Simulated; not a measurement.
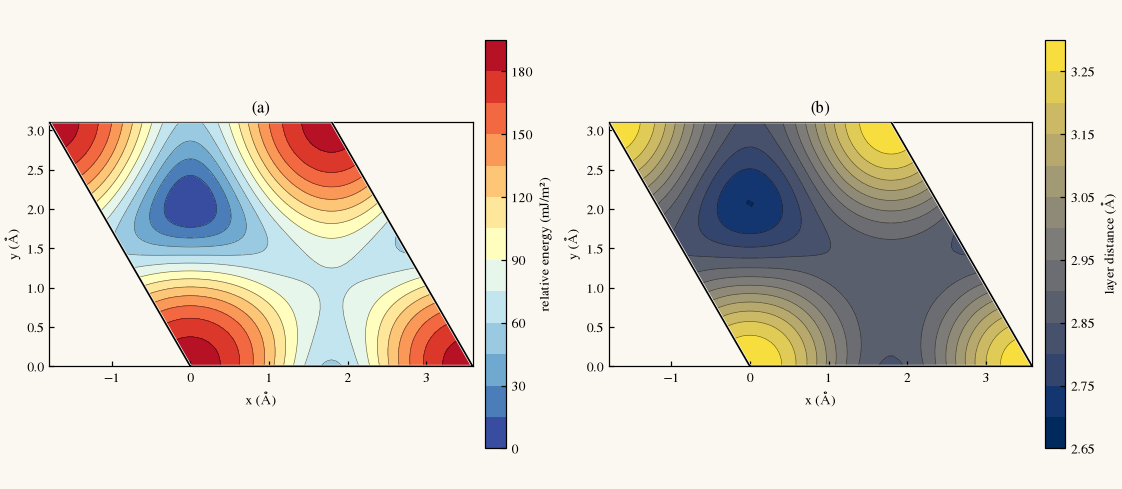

A bilayer of two SnTeS sheets of the 1H type (6 atoms in the cell). The upper layer of a bilayer is slid over the lower one; relaxed at each slide: the heights of all atoms; the origin of the map has Te6 above S2. Places are given modulo a cell vector. The map is drawn in real space over the plane of the slide. Grid: 6 × 6 points; 10 points were computed and 26 follow by symmetry. Energies are in mJ/m², from the lowest grid point. These are results of an electronic-structure code, DFT PBE+D3(BJ), scalar-relativistic, plane waves, PAW, not measurements. Settings: cutoff 420 eV, k-mesh 9×9×1, gaussian smearing 0.1 eV, no spin polarisation.

Panel (a) is the energy; panel (b) is the computed layer distance, in Å.

Drawn: filled contours, the outline of one cell of the plane. Between grid points the surface is interpolated.

Q: How does the layer distance vary over the map, and what is it at the lowest grid point?

A: It runs from 2.70 Å at (2/6, 4/6) of the cell vectors to 3.29 Å at (0/6, 0/6) of the cell vectors. At the lowest grid point, (2/6, 4/6) of the cell vectors, it is 2.70 Å.

| second ↓, first → | 0/6 | 1/6 | 2/6 | 3/6 | 4/6 | 5/6 |
| --- | --- | --- | --- | --- | --- | --- |
| 5/6 | 3.20 | 3.00 | 2.80 | 2.80 | 3.00 | 3.20 |
| 4/6 | 2.96 | 2.80 | 2.70 | 2.80 | 2.96 | 3.04 |
| 3/6 | 2.84 | 2.80 | 2.80 | 2.84 | 2.88 | 2.88 |
| 2/6 | 2.96 | 3.00 | 2.96 | 2.88 | 2.86 | 2.88 |
| 1/6 | 3.20 | 3.20 | 3.04 | 2.88 | 2.88 | 3.04 |
| 0/6 | 3.29 | 3.20 | 2.96 | 2.84 | 2.96 | 3.20 |

A run of the calculation behind this (6 atoms in its input) took 32 min on one thread of Intel Xeon Platinum 8259CL (Skylake/Cascade Lake). Launch command: `dft run input.yaml --threads 1 --pin off --max-ram 3072MiB --backend cpu --events-out ev --progress --plain --runs-dir out`. The host was shared, so the time is rough. The program was a development build.
